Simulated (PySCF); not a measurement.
# Run report: C₄H₇N₂ (charge +1), geometry relaxation

The run: geometry relaxation of C₄H₇N₂, charge +1. Method and program: PBE0-D3(BJ)/def2-SVP geometry optimisation, gas phase (PySCF 2.14.0).

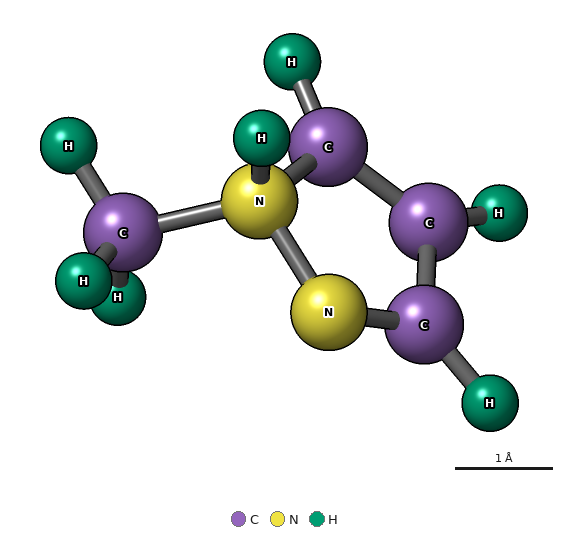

*The starting structure (ball-and-stick view, seen at a tilt).*

## Summary

- outcome: converged
- total energy: −265.324686 hartree
- point group: C1
- hardware: 1 CPU thread, shared host
- wall time: 19 s
- peak memory: 0.73 GiB

## The input
```
{"job": {"xc": "PBE0", "basis": "def2-SVP", "d3": "d3bj", "grid": 1, "kind": "geom"}, "charge": 1, "multiplicity": 1}
C      1.721574     0.171264     0.098261
N      0.347151     0.130610     0.649942
C     -0.452907    -1.010381     0.213287
C     -1.552265    -0.538530    -0.380165
C     -1.448585     0.913636    -0.309367
N     -0.380508     1.293253     0.272995
H      2.193820     1.105608     0.397793
H      1.666043     0.134155    -0.988631
H      2.300588    -0.673052     0.466129
H     -0.096603    -2.007205     0.385070
H     -2.357686    -1.086692    -0.827677
H     -2.155738     1.630110    -0.686072
H      0.429493     0.147952     1.678370
```

The first line tells a small driver script what to run in PySCF; the rest is the geometry in Å.

Launch command:
```bash
OMP_NUM_THREADS=1 python <driver script> task.json out
```

## Output
```
step   0  E = -265.32218482  max force = 0.028293
step   1  E = -265.32463856  max force = 0.003799
step   2  E = -265.32468607  max force = 0.000240
step   3  E = -265.32468612  max force = 0.000129
optimisation converged
```

## Trajectory as extended XYZ (Å, eV, eV/Å), 4 frames, from step=0 to step=3
```
13
Properties=species:S:1:pos:R:3:forces:R:3 step=0 energy=-7219.78439
C     1.7216    0.1713    0.0983    0.3949   0.1525  -0.2916
N     0.3472    0.1306    0.6499   -0.5590  -0.4408  -0.3543
C    -0.4529   -1.0104    0.2133   -0.1953   0.0711  -0.0413
C    -1.5523   -0.5385   -0.3802    0.3786   0.2413   0.2272
C    -1.4486    0.9136   -0.3094    0.3391  -0.8838   0.1913
N    -0.3805    1.2933    0.2730    0.5198   1.4549   0.3799
H     2.1938    1.1056    0.3978   -0.0040   0.2593   0.1771
H     1.6660    0.1342   -0.9886   -0.1272  -0.0254  -0.2737
H     2.3006   -0.6731    0.4661    0.0228  -0.3219   0.2099
H    -0.0966   -2.0072    0.3851    0.2388  -0.6290   0.1333
H    -2.3577   -1.0867   -0.8277   -0.4406  -0.4632  -0.2504
H    -2.1557    1.6301   -0.6861   -0.4049   0.5303  -0.2192
H     0.4295    0.1479    1.6784   -0.1631   0.0548   0.1119
13
Properties=species:S:1:pos:R:3:forces:R:3 step=1 energy=-7219.85116
C     1.7431    0.1705    0.0894   -0.0191  -0.0504   0.0675
N     0.3460    0.1246    0.6244    0.0526   0.0463   0.1323
C    -0.4519   -1.0212    0.2004    0.0579   0.0013   0.0143
C    -1.5569   -0.5355   -0.3725   -0.0952  -0.1446  -0.0714
C    -1.4425    0.9178   -0.2976   -0.1423   0.1953  -0.0846
N    -0.3656    1.3279    0.2682    0.0031  -0.0755  -0.0213
H     2.1957    1.1075    0.4323    0.0147   0.0025   0.0029
H     1.6827    0.1456   -1.0041    0.0128   0.0053  -0.0301
H     2.2880   -0.7006    0.4750    0.0107   0.0164  -0.0204
H    -0.0821   -2.0324    0.3801   -0.0281   0.0479  -0.0135
H    -2.3761   -1.1069   -0.8134    0.0413   0.0569   0.0374
H    -2.1654    1.6542   -0.6689    0.0524  -0.0837   0.0381
H     0.3940    0.1485    1.6588    0.0392  -0.0178  -0.0511
13
Properties=species:S:1:pos:R:3:forces:R:3 step=2 energy=-7219.85245
C     1.7438    0.1709    0.1021   -0.0039   0.0060  -0.0029
N     0.3425    0.1291    0.6273    0.0086  -0.0102  -0.0123
C    -0.4513   -1.0187    0.1998    0.0030  -0.0113  -0.0018
C    -1.5548   -0.5400   -0.3828   -0.0063   0.0106  -0.0008
C    -1.4443    0.9168   -0.3120   -0.0025  -0.0039   0.0023
N    -0.3705    1.3280    0.2599   -0.0014  -0.0018   0.0001
H     2.2007    1.1028    0.4544   -0.0006  -0.0040   0.0005
H     1.6928    0.1553   -0.9930    0.0029   0.0025   0.0050
H     2.2838   -0.7047    0.4831   -0.0033   0.0011  -0.0011
H    -0.0832   -2.0287    0.3829   -0.0033   0.0121   0.0033
H    -2.3721   -1.1107   -0.8232    0.0068   0.0005   0.0025
H    -2.1672    1.6473   -0.6866    0.0049  -0.0041  -0.0012
H     0.3898    0.1535    1.6603   -0.0049   0.0024   0.0065
13
Properties=species:S:1:pos:R:3:forces:R:3 step=3 energy=-7219.85246
C     1.7438    0.1725    0.1096    0.0017  -0.0009   0.0010
N     0.3403    0.1294    0.6279   -0.0010  -0.0005  -0.0047
C    -0.4513   -1.0191    0.1985   -0.0017   0.0015  -0.0032
C    -1.5528   -0.5416   -0.3889    0.0041   0.0045   0.0032
C    -1.4431    0.9151   -0.3199    0.0053  -0.0066   0.0062
N    -0.3717    1.3275    0.2556   -0.0033   0.0030   0.0008
H     2.1999    1.1025    0.4677   -0.0016  -0.0006   0.0007
H     1.6983    0.1613   -0.9857    0.0006   0.0007   0.0005
H     2.2813   -0.7049    0.4898   -0.0013   0.0000  -0.0005
H    -0.0839   -2.0282    0.3856    0.0005  -0.0019   0.0028
H    -2.3680   -1.1136   -0.8310   -0.0008  -0.0025  -0.0020
H    -2.1645    1.6447   -0.6986   -0.0013   0.0027  -0.0041
H     0.3818    0.1554    1.6612   -0.0013   0.0006  -0.0007
```

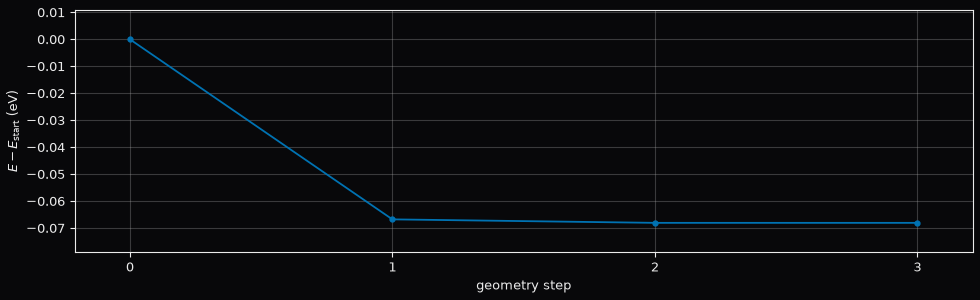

*Progress of the relaxation, step by step (steps are counted from 0).*

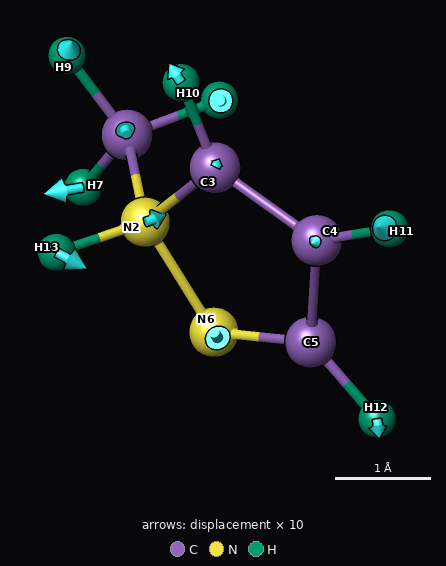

*The starting structure with the displacements as teal arrows, magnified 10 times (ball-and-stick view, seen at a tilt). The two geometries are laid on each other by the best rigid fit.*

The largest move after the best rigid fit is that of H7, 0.046 Å. Largest moves by element: H 0.046 Å, N 0.041 Å, C 0.024 Å. Among the contacts that change: N2–N6 1.422 → 1.443 Å, C3–H10 1.072 → 1.090 Å, C1–N2 1.482 → 1.497 Å, C5–N6 1.274 → 1.284 Å. Among the angles that change: N2–N6–C5 107.8° → 105.1°, N6–N2–H13 106.9° → 104.9°. The energy falls by 0.068 eV in 3 geometry steps. The largest force component goes from 1.5 to 0.0066 eV/Å. (Atoms are counted from 1 in the order of the input.)

Hardware: one thread of Arm Neoverse V1. The machine was shared with other jobs.
